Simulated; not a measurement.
# Molecular dynamics, with input and output: GeHClF2 (part 1 of 3)

The run: molecular dynamics of GeHClF2. Method and program: RKS B3LYP-D4/def2-SVP.

It belongs to a series of runs on one base structure; here: dynamics from the highest image of the converged band. Figures and captions count atoms from 1; the log counts them from 0 in places.

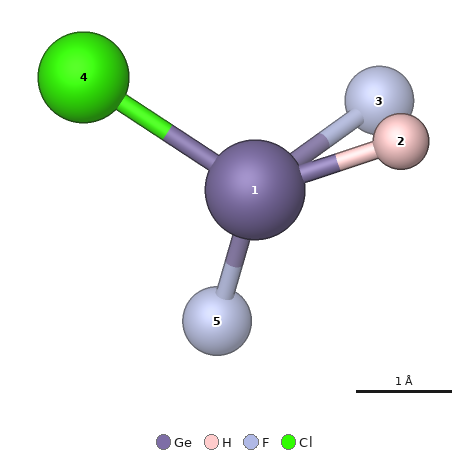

Figure 1. The input geometry (ball-and-stick view, seen at a tilt; atoms are numbered from 1 in the order of the input). Sticks mark near contacts.

**The input**
```yaml
crystal:
  periodic: [false, false, false]
  atoms:
    - { symbol: Ge, position_ang: [-0.234009, 0.051548, 0.353989] }
    - { symbol: H, position_ang: [0.969851, -0.019941, 1.443266] }
    - { symbol: F, position_ang: [1.726279, -0.003435, 0.310263] }
    - { symbol: Cl, position_ang: [-0.857089, 1.742686, -0.836637] }
    - { symbol: F, position_ang: [-0.665931, -1.33026, -0.606081] }
basis:
  gaussian: { orbitals: def2-SVP }
hamiltonian:
  xc: b3lyp
  dispersion: d4
md:
  timestep: 0.5
  n_steps: 200
  ensemble: nve
  temperature: 100.0
  initial_velocities: maxwell_boltzmann
  seed: 2139
```

Run as:
```bash
dft run input.yaml --threads 1 --pin off --max-ram 2048MiB --backend cpu --events-out ev --progress --plain --runs-dir out
```

**The program's output**
```
Engine: dft, aarch64-unknown-linux-gnu
Functional definition: B3LYP
  parameter a0 = 0.2
  parameter ax = 0.72
  parameter ac = 0.81
  exchange = (1 - a0 - ax)*slater_x + ax*b88_x + a0*exact_x
  correlation = (1 - ac)*vwn_rpa_c + ac*lyp_c
841 factors; integrals over basis functions are off by at most 3.3e-4 eV
mean field evaluation 1: about -74473.6516 eV, gradient 4.9e1 eV
mean field evaluation 2: about -74452.4502 eV, gradient 1.2e2 eV
mean field evaluation 4: about -74477.6094 eV, gradient 7.3e0 eV
mean field evaluation 8: about -74477.7107 eV, gradient 4.8e-1 eV
mean field evaluation 16: about -74477.7113 eV, gradient 4.6e-5 eV
mean field -74477.71125327 eV, -2737.0054057518 hartree, gradient 4.6e-5 eV, S^2 0.000000; 0 other end points of the search recorded, 0 dependent functions left out
the calculation of the forces begins
reference -74477.71144708 eV, -2737.0054128742 hartree; 34, 34 occupied and 49, 49 virtual orbitals, 841 factors
md step     0: t =     0.00 fs  T =   100.0 K  F+E_penalty+E_count = -74477.87436889 eV  E_kin = 0.038778 eV  conserved = -74477.83559089 eV  (27 SCF iters)
these checks for a lower state are left out or cut short: starts, cluster_reference, orbital_swaps, neighbouring_geometries, increment
841 factors; integrals over basis functions are off by at most 3.3e-4 eV
mean field -74477.71090836 eV, -2737.0053930768 hartree, gradient 1.1e-5 eV, S^2 0.000000; 0 other end points of the search recorded, 0 dependent functions left out
the calculation of the forces begins
reference -74477.71110198 eV, -2737.0054001922 hartree; 34, 34 occupied and 49, 49 virtual orbitals, 841 factors
md step     1: t =     0.50 fs  T =    98.9 K  F+E_penalty+E_count = -74477.87393524 eV  E_kin = 0.038345 eV  conserved = -74477.83559044 eV  (27 SCF iters)
[... from here on the SCF iterations and repeated set-up lines of each step are left out, up to the last step ...]
md step     2: t =     1.00 fs  T =    94.6 K  F+E_penalty+E_count = -74477.87228213 eV  E_kin = 0.036702 eV  conserved = -74477.83558041 eV  (26 SCF iters)
md step     3: t =     1.50 fs  T =    87.7 K  F+E_penalty+E_count = -74477.86957740 eV  E_kin = 0.034018 eV  conserved = -74477.83555987 eV  (26 SCF iters)
md step     4: t =     2.00 fs  T =    78.9 K  F+E_penalty+E_count = -74477.86613479 eV  E_kin = 0.030601 eV  conserved = -74477.83553375 eV  (26 SCF iters)
md step     5: t =     2.50 fs  T =    69.3 K  F+E_penalty+E_count = -74477.86237333 eV  E_kin = 0.026870 eV  conserved = -74477.83550377 eV  (26 SCF iters)
md step     6: t =     3.00 fs  T =    60.1 K  F+E_penalty+E_count = -74477.85877164 eV  E_kin = 0.023298 eV  conserved = -74477.83547410 eV  (25 SCF iters)
md step     7: t =     3.50 fs  T =    52.5 K  F+E_penalty+E_count = -74477.85580166 eV  E_kin = 0.020353 eV  conserved = -74477.83544898 eV  (25 SCF iters)
md step     8: t =     4.00 fs  T =    47.5 K  F+E_penalty+E_count = -74477.85386163 eV  E_kin = 0.018430 eV  conserved = -74477.83543208 eV  (26 SCF iters)
md step     9: t =     4.50 fs  T =    45.9 K  F+E_penalty+E_count = -74477.85321890 eV  E_kin = 0.017794 eV  conserved = -74477.83542523 eV  (25 SCF iters)
md step    10: t =     5.00 fs  T =    47.8 K  F+E_penalty+E_count = -74477.85397715 eV  E_kin = 0.018548 eV  conserved = -74477.83542946 eV  (26 SCF iters)
md step    11: t =     5.50 fs  T =    53.2 K  F+E_penalty+E_count = -74477.85606986 eV  E_kin = 0.020627 eV  conserved = -74477.83544262 eV  (26 SCF iters)
md step    12: t =     6.00 fs  T =    61.4 K  F+E_penalty+E_count = -74477.85928901 eV  E_kin = 0.023828 eV  conserved = -74477.83546129 eV  (26 SCF iters)
md step    13: t =     6.50 fs  T =    71.8 K  F+E_penalty+E_count = -74477.86333789 eV  E_kin = 0.027857 eV  conserved = -74477.83548101 eV  (26 SCF iters)
md step    14: t =     7.00 fs  T =    83.6 K  F+E_penalty+E_count = -74477.86790133 eV  E_kin = 0.032403 eV  conserved = -74477.83549858 eV  (26 SCF iters)
md step    15: t =     7.50 fs  T =    95.9 K  F+E_penalty+E_count = -74477.87271315 eV  E_kin = 0.037206 eV  conserved = -74477.83550709 eV  (26 SCF iters)
md step    16: t =     8.00 fs  T =   108.6 K  F+E_penalty+E_count = -74477.87763061 eV  E_kin = 0.042126 eV  conserved = -74477.83550504 eV  (32 SCF iters)
md step    17: t =     8.50 fs  T =   121.7 K  F+E_penalty+E_count = -74477.88267921 eV  E_kin = 0.047190 eV  conserved = -74477.83548965 eV  (32 SCF iters)
md step    18: t =     9.00 fs  T =   135.7 K  F+E_penalty+E_count = -74477.88809166 eV  E_kin = 0.052631 eV  conserved = -74477.83546021 eV  (32 SCF iters)
md step    19: t =     9.50 fs  T =   151.9 K  F+E_penalty+E_count = -74477.89432666 eV  E_kin = 0.058911 eV  conserved = -74477.83541593 eV  (28 SCF iters)
md step    20: t =    10.00 fs  T =   172.1 K  F+E_penalty+E_count = -74477.90207988 eV  E_kin = 0.066723 eV  conserved = -74477.83535684 eV  (32 SCF iters)
md step    21: t =    10.50 fs  T =   198.6 K  F+E_penalty+E_count = -74477.91228727 eV  E_kin = 0.077004 eV  conserved = -74477.83528295 eV  (28 SCF iters)
md step    22: t =    11.00 fs  T =   234.5 K  F+E_penalty+E_count = -74477.92612604 eV  E_kin = 0.090931 eV  conserved = -74477.83519478 eV  (28 SCF iters)
md step    23: t =    11.50 fs  T =   283.4 K  F+E_penalty+E_count = -74477.94501003 eV  E_kin = 0.109916 eV  conserved = -74477.83509430 eV  (28 SCF iters)
md step    24: t =    12.00 fs  T =   349.6 K  F+E_penalty+E_count = -74477.97056619 eV  E_kin = 0.135580 eV  conserved = -74477.83498647 eV  (29 SCF iters)
md step    25: t =    12.50 fs  T =   437.6 K  F+E_penalty+E_count = -74478.00456193 eV  E_kin = 0.169676 eV  conserved = -74477.83488548 eV  (28 SCF iters)
md step    26: t =    13.00 fs  T =   551.6 K  F+E_penalty+E_count = -74478.04870855 eV  E_kin = 0.213886 eV  conserved = -74477.83482237 eV  (29 SCF iters, 3 dispersion substeps)
md step    27: t =    13.50 fs  T =   694.6 K  F+E_penalty+E_count = -74478.10421767 eV  E_kin = 0.269355 eV  conserved = -74477.83486273 eV  (28 SCF iters, 3 dispersion substeps)
md step    28: t =    14.00 fs  T =   865.9 K  F+E_penalty+E_count = -74478.17089351 eV  E_kin = 0.335771 eV  conserved = -74477.83512266 eV  (27 SCF iters, 3 dispersion substeps)
md step    29: t =    14.50 fs  T =  1056.7 K  F+E_penalty+E_count = -74478.24553535 eV  E_kin = 0.409760 eV  conserved = -74477.83577585 eV  (27 SCF iters, 3 dispersion substeps)
md step    30: t =    15.00 fs  T =  1244.7 K  F+E_penalty+E_count = -74478.31967105 eV  E_kin = 0.482685 eV  conserved = -74477.83698600 eV  (27 SCF iters, 3 dispersion substeps)
md step    31: t =    15.50 fs  T =  1390.3 K  F+E_penalty+E_count = -74478.37779339 eV  E_kin = 0.539143 eV  conserved = -74477.83865022 eV  (27 SCF iters, 3 dispersion substeps)
md step    32: t =    16.00 fs  T =  1444.2 K  F+E_penalty+E_count = -74478.39993978 eV  E_kin = 0.560018 eV  conserved = -74477.83992166 eV  (27 SCF iters, 3 dispersion substeps)
md step    33: t =    16.50 fs  T =  1381.7 K  F+E_penalty+E_count = -74478.37488705 eV  E_kin = 0.535811 eV  conserved = -74477.83907602 eV  (27 SCF iters, 3 dispersion substeps)
md step    34: t =    17.00 fs  T =  1258.9 K  F+E_penalty+E_count = -74478.32343243 eV  E_kin = 0.488177 eV  conserved = -74477.83525564 eV  (27 SCF iters, 3 dispersion substeps)
md step    35: t =    17.50 fs  T =  1222.0 K  F+E_penalty+E_count = -74478.30539218 eV  E_kin = 0.473861 eV  conserved = -74477.83153136 eV  (27 SCF iters, 3 dispersion substeps)
md step    36: t =    18.00 fs  T =  1394.9 K  F+E_penalty+E_count = -74478.37358491 eV  E_kin = 0.540900 eV  conserved = -74477.83268473 eV  (27 SCF iters, 3 dispersion substeps)
md step    37: t =    18.50 fs  T =  1735.2 K  F+E_penalty+E_count = -74478.51065436 eV  E_kin = 0.672869 eV  conserved = -74477.83778517 eV  (27 SCF iters, 3 dispersion substeps)
md step    38: t =    19.00 fs  T =  2064.5 K  F+E_penalty+E_count = -74478.64215699 eV  E_kin = 0.800590 eV  conserved = -74477.84156743 eV  (27 SCF iters, 3 dispersion substeps)
md step    39: t =    19.50 fs  T =  2235.6 K  F+E_penalty+E_count = -74478.70876582 eV  E_kin = 0.866925 eV  conserved = -74477.84184117 eV  (27 SCF iters, 3 dispersion substeps)
md step    40: t =    20.00 fs  T =  2220.7 K  F+E_penalty+E_count = -74478.70113586 eV  E_kin = 0.861155 eV  conserved = -74477.83998129 eV  (27 SCF iters, 3 dispersion substeps)
md step    41: t =    20.50 fs  T =  2078.6 K  F+E_penalty+E_count = -74478.64376124 eV  E_kin = 0.806027 eV  conserved = -74477.83773424 eV  (27 SCF iters, 3 dispersion substeps)
md step    42: t =    21.00 fs  T =  1892.0 K  F+E_penalty+E_count = -74478.56961412 eV  E_kin = 0.733683 eV  conserved = -74477.83593070 eV  (27 SCF iters, 3 dispersion substeps)
md step    43: t =    21.50 fs  T =  1732.4 K  F+E_penalty+E_count = -74478.50651212 eV  E_kin = 0.671784 eV  conserved = -74477.83472830 eV  (28 SCF iters, 3 dispersion substeps)
md step    44: t =    22.00 fs  T =  1649.3 K  F+E_penalty+E_count = -74478.47362071 eV  E_kin = 0.639578 eV  conserved = -74477.83404278 eV  (28 SCF iters, 3 dispersion substeps)
md step    45: t =    22.50 fs  T =  1671.8 K  F+E_penalty+E_count = -74478.48208457 eV  E_kin = 0.648293 eV  conserved = -74477.83379108 eV  (27 SCF iters, 3 dispersion substeps)
md step    46: t =    23.00 fs  T =  1810.3 K  F+E_penalty+E_count = -74478.53599788 eV  E_kin = 0.702007 eV  conserved = -74477.83399041 eV  (28 SCF iters, 3 dispersion substeps)
md step    47: t =    23.50 fs  T =  2056.0 K  F+E_penalty+E_count = -74478.63206703 eV  E_kin = 0.797283 eV  conserved = -74477.83478440 eV  (27 SCF iters, 3 dispersion substeps)
md step    48: t =    24.00 fs  T =  2375.4 K  F+E_penalty+E_count = -74478.75755682 eV  E_kin = 0.921152 eV  conserved = -74477.83640510 eV  (27 SCF iters, 3 dispersion substeps)
md step    49: t =    24.50 fs  T =  2703.3 K  F+E_penalty+E_count = -74478.88728708 eV  E_kin = 1.048297 eV  conserved = -74477.83898961 eV  (27 SCF iters, 3 dispersion substeps)
md step    50: t =    25.00 fs  T =  2941.9 K  F+E_penalty+E_count = -74478.98285279 eV  E_kin = 1.140791 eV  conserved = -74477.84206202 eV  (27 SCF iters, 3 dispersion substeps)
md step    51: t =    25.50 fs  T =  2987.1 K  F+E_penalty+E_count = -74479.00201826 eV  E_kin = 1.158337 eV  conserved = -74477.84368088 eV  (27 SCF iters, 3 dispersion substeps)
md step    52: t =    26.00 fs  T =  2806.9 K  F+E_penalty+E_count = -74478.92913460 eV  E_kin = 1.088457 eV  conserved = -74477.84067780 eV  (27 SCF iters, 3 dispersion substeps)
md step    53: t =    26.50 fs  T =  2537.6 K  F+E_penalty+E_count = -74478.81722162 eV  E_kin = 0.984045 eV  conserved = -74477.83317704 eV  (27 SCF iters, 3 dispersion substeps)
md step    54: t =    27.00 fs  T =  2443.0 K  F+E_penalty+E_count = -74478.77646515 eV  E_kin = 0.947360 eV  conserved = -74477.82910477 eV  (27 SCF iters, 3 dispersion substeps)
md step    55: t =    27.50 fs  T =  2654.3 K  F+E_penalty+E_count = -74478.86336942 eV  E_kin = 1.029275 eV  conserved = -74477.83409483 eV  (27 SCF iters, 3 dispersion substeps)
md step    56: t =    28.00 fs  T =  3009.4 K  F+E_penalty+E_count = -74479.00830137 eV  E_kin = 1.166982 eV  conserved = -74477.84131984 eV  (27 SCF iters, 3 dispersion substeps)
md step    57: t =    28.50 fs  T =  3249.5 K  F+E_penalty+E_count = -74479.10369943 eV  E_kin = 1.260077 eV  conserved = -74477.84362231 eV  (27 SCF iters, 3 dispersion substeps)
md step    58: t =    29.00 fs  T =  3261.4 K  F+E_penalty+E_count = -74479.10636998 eV  E_kin = 1.264723 eV  conserved = -74477.84164671 eV  (27 SCF iters, 3 dispersion substeps)
md step    59: t =    29.50 fs  T =  3093.2 K  F+E_penalty+E_count = -74479.03803488 eV  E_kin = 1.199497 eV  conserved = -74477.83853773 eV  (27 SCF iters, 3 dispersion substeps)
md step    60: t =    30.00 fs  T =  2853.3 K  F+E_penalty+E_count = -74478.94248010 eV  E_kin = 1.106467 eV  conserved = -74477.83601300 eV  (27 SCF iters, 3 dispersion substeps)
md step    61: t =    30.50 fs  T =  2639.5 K  F+E_penalty+E_count = -74478.85798939 eV  E_kin = 1.023560 eV  conserved = -74477.83442941 eV  (27 SCF iters, 3 dispersion substeps)
md step    62: t =    31.00 fs  T =  2517.0 K  F+E_penalty+E_count = -74478.80967292 eV  E_kin = 0.976033 eV  conserved = -74477.83364031 eV  (28 SCF iters, 3 dispersion substeps)
md step    63: t =    31.50 fs  T =  2519.3 K  F+E_penalty+E_count = -74478.81039969 eV  E_kin = 0.976924 eV  conserved = -74477.83347574 eV  (28 SCF iters, 3 dispersion substeps)
md step    64: t =    32.00 fs  T =  2653.4 K  F+E_penalty+E_count = -74478.86285960 eV  E_kin = 1.028950 eV  conserved = -74477.83390915 eV  (27 SCF iters, 3 dispersion substeps)
md step    65: t =    32.50 fs  T =  2900.6 K  F+E_penalty+E_count = -74478.95987961 eV  E_kin = 1.124794 eV  conserved = -74477.83508558 eV  (28 SCF iters, 3 dispersion substeps)
md step    66: t =    33.00 fs  T =  3211.3 K  F+E_penalty+E_count = -74479.08251406 eV  E_kin = 1.245271 eV  conserved = -74477.83724317 eV  (27 SCF iters, 3 dispersion substeps)
md step    67: t =    33.50 fs  T =  3499.3 K  F+E_penalty+E_count = -74479.19736448 eV  E_kin = 1.356963 eV  conserved = -74477.84040176 eV  (27 SCF iters, 3 dispersion substeps)
md step    68: t =    34.00 fs  T =  3648.4 K  F+E_penalty+E_count = -74479.25834405 eV  E_kin = 1.414764 eV  conserved = -74477.84358008 eV  (27 SCF iters, 3 dispersion substeps)
md step    69: t =    34.50 fs  T =  3560.1 K  F+E_penalty+E_count = -74479.22441311 eV  E_kin = 1.380541 eV  conserved = -74477.84387240 eV  (26 SCF iters, 3 dispersion substeps)
md step    70: t =    35.00 fs  T =  3261.7 K  F+E_penalty+E_count = -74479.10295760 eV  E_kin = 1.264804 eV  conserved = -74477.83815401 eV  (27 SCF iters, 3 dispersion substeps)
md step    71: t =    35.50 fs  T =  2982.3 K  F+E_penalty+E_count = -74478.98651324 eV  E_kin = 1.156475 eV  conserved = -74477.83003792 eV  (27 SCF iters, 3 dispersion substeps)
md step    72: t =    36.00 fs  T =  2996.0 K  F+E_penalty+E_count = -74478.99167800 eV  E_kin = 1.161787 eV  conserved = -74477.82989079 eV  (27 SCF iters, 3 dispersion substeps)
md step    73: t =    36.50 fs  T =  3307.4 K  F+E_penalty+E_count = -74479.12047248 eV  E_kin = 1.282537 eV  conserved = -74477.83793569 eV  (31 SCF iters, 3 dispersion substeps)
md step    74: t =    37.00 fs  T =  3645.6 K  F+E_penalty+E_count = -74479.25749472 eV  E_kin = 1.413676 eV  conserved = -74477.84381904 eV  (31 SCF iters, 3 dispersion substeps)
md step    75: t =    37.50 fs  T =  3776.4 K  F+E_penalty+E_count = -74479.30805101 eV  E_kin = 1.464406 eV  conserved = -74477.84364492 eV  (31 SCF iters, 3 dispersion substeps)
md step    76: t =    38.00 fs  T =  3668.3 K  F+E_penalty+E_count = -74479.26297005 eV  E_kin = 1.422504 eV  conserved = -74477.84046641 eV  (31 SCF iters, 3 dispersion substeps)
md step    77: t =    38.50 fs  T =  3419.3 K  F+E_penalty+E_count = -74479.16320537 eV  E_kin = 1.325955 eV  conserved = -74477.83725077 eV  (31 SCF iters, 3 dispersion substeps)
md step    78: t =    39.00 fs  T =  3148.0 K  F+E_penalty+E_count = -74479.05573836 eV  E_kin = 1.220715 eV  conserved = -74477.83502352 eV  (31 SCF iters, 3 dispersion substeps)
md step    79: t =    39.50 fs  T =  2943.2 K  F+E_penalty+E_count = -74478.97510435 eV  E_kin = 1.141317 eV  conserved = -74477.83378735 eV  (28 SCF iters, 3 dispersion substeps)
md step    80: t =    40.00 fs  T =  2857.0 K  F+E_penalty+E_count = -74478.94120761 eV  E_kin = 1.107883 eV  conserved = -74477.83332461 eV  (32 SCF iters, 3 dispersion substeps)
md step    81: t =    40.50 fs  T =  2909.2 K  F+E_penalty+E_count = -74478.96164121 eV  E_kin = 1.128117 eV  conserved = -74477.83352394 eV  (32 SCF iters, 3 dispersion substeps)
md step    82: t =    41.00 fs  T =  3091.0 K  F+E_penalty+E_count = -74479.03308684 eV  E_kin = 1.198626 eV  conserved = -74477.83446098 eV  (32 SCF iters, 3 dispersion substeps)
md step    83: t =    41.50 fs  T =  3362.6 K  F+E_penalty+E_count = -74479.14030854 eV  E_kin = 1.303947 eV  conserved = -74477.83636154 eV  (31 SCF iters, 3 dispersion substeps)
md step    84: t =    42.00 fs  T =  3646.6 K  F+E_penalty+E_count = -74479.25345143 eV  E_kin = 1.414077 eV  conserved = -74477.83937446 eV  (31 SCF iters, 3 dispersion substeps)
md step    85: t =    42.50 fs  T =  3828.6 K  F+E_penalty+E_count = -74479.32757740 eV  E_kin = 1.484667 eV  conserved = -74477.84291057 eV  (31 SCF iters, 3 dispersion substeps)
md step    86: t =    43.00 fs  T =  3791.0 K  F+E_penalty+E_count = -74479.31463082 eV  E_kin = 1.470085 eV  conserved = -74477.84454570 eV  (31 SCF iters, 3 dispersion substeps)
md step    87: t =    43.50 fs  T =  3509.7 K  F+E_penalty+E_count = -74479.20150134 eV  E_kin = 1.361007 eV  conserved = -74477.84049466 eV  (31 SCF iters, 3 dispersion substeps)
md step    88: t =    44.00 fs  T =  3165.3 K  F+E_penalty+E_count = -74479.05917525 eV  E_kin = 1.227429 eV  conserved = -74477.83174576 eV  (31 SCF iters, 3 dispersion substeps)
md step    89: t =    44.50 fs  T =  3062.3 K  F+E_penalty+E_count = -74479.01607342 eV  E_kin = 1.187497 eV  conserved = -74477.82857623 eV  (31 SCF iters, 3 dispersion substeps)
md step    90: t =    45.00 fs  T =  3302.4 K  F+E_penalty+E_count = -74479.11626178 eV  E_kin = 1.280603 eV  conserved = -74477.83565924 eV  (31 SCF iters, 3 dispersion substeps)
md step    91: t =    45.50 fs  T =  3652.9 K  F+E_penalty+E_count = -74479.25972871 eV  E_kin = 1.416539 eV  conserved = -74477.84318987 eV  (31 SCF iters, 3 dispersion substeps)
md step    92: t =    46.00 fs  T =  3831.9 K  F+E_penalty+E_count = -74479.33033797 eV  E_kin = 1.485943 eV  conserved = -74477.84439497 eV  (31 SCF iters, 3 dispersion substeps)
md step    93: t =    46.50 fs  T =  3755.3 K  F+E_penalty+E_count = -74479.29768946 eV  E_kin = 1.456218 eV  conserved = -74477.84147123 eV  (30 SCF iters, 3 dispersion substeps)
md step    94: t =    47.00 fs  T =  3504.7 K  F+E_penalty+E_count = -74479.19701463 eV  E_kin = 1.359047 eV  conserved = -74477.83796775 eV  (31 SCF iters, 3 dispersion substeps)
md step    95: t =    47.50 fs  T =  3205.8 K  F+E_penalty+E_count = -74479.07854605 eV  E_kin = 1.243155 eV  conserved = -74477.83539129 eV  (31 SCF iters, 3 dispersion substeps)
md step    96: t =    48.00 fs  T =  2960.3 K  F+E_penalty+E_count = -74478.98182882 eV  E_kin = 1.147931 eV  conserved = -74477.83389783 eV  (31 SCF iters, 3 dispersion substeps)
md step    97: t =    48.50 fs  T =  2830.2 K  F+E_penalty+E_count = -74478.93077105 eV  E_kin = 1.097503 eV  conserved = -74477.83326849 eV  (27 SCF iters, 3 dispersion substeps)
md step    98: t =    49.00 fs  T =  2842.7 K  F+E_penalty+E_count = -74478.93569905 eV  E_kin = 1.102351 eV  conserved = -74477.83334780 eV  (32 SCF iters, 3 dispersion substeps)
md step    99: t =    49.50 fs  T =  2994.3 K  F+E_penalty+E_count = -74478.99529109 eV  E_kin = 1.161126 eV  conserved = -74477.83416535 eV  (32 SCF iters, 3 dispersion substeps)
md step   100: t =    50.00 fs  T =  3250.0 K  F+E_penalty+E_count = -74479.09618592 eV  E_kin = 1.260268 eV  conserved = -74477.83591834 eV  (31 SCF iters, 3 dispersion substeps)
md step   101: t =    50.50 fs  T =  3537.6 K  F+E_penalty+E_count = -74479.21058684 eV  E_kin = 1.371802 eV  conserved = -74477.83878533 eV  (31 SCF iters, 3 dispersion substeps)
md step   102: t =    51.00 fs  T =  3746.4 K  F+E_penalty+E_count = -74479.29512131 eV  E_kin = 1.452772 eV  conserved = -74477.84234913 eV  (31 SCF iters, 3 dispersion substeps)
md step   103: t =    51.50 fs  T =  3753.4 K  F+E_penalty+E_count = -74479.30001797 eV  E_kin = 1.455496 eV  conserved = -74477.84452186 eV  (31 SCF iters, 3 dispersion substeps)
md step   104: t =    52.00 fs  T =  3510.2 K  F+E_penalty+E_count = -74479.20270091 eV  E_kin = 1.361189 eV  conserved = -74477.84151156 eV  (31 SCF iters, 3 dispersion substeps)
```

Cost: the B3LYP-D4/def2-SVP dynamics run behind this (5 atoms in its input) took 11 min on one thread of Arm Neoverse V1, with a peak memory of 0.17 GiB. The host was shared with other jobs. The program was a development build.
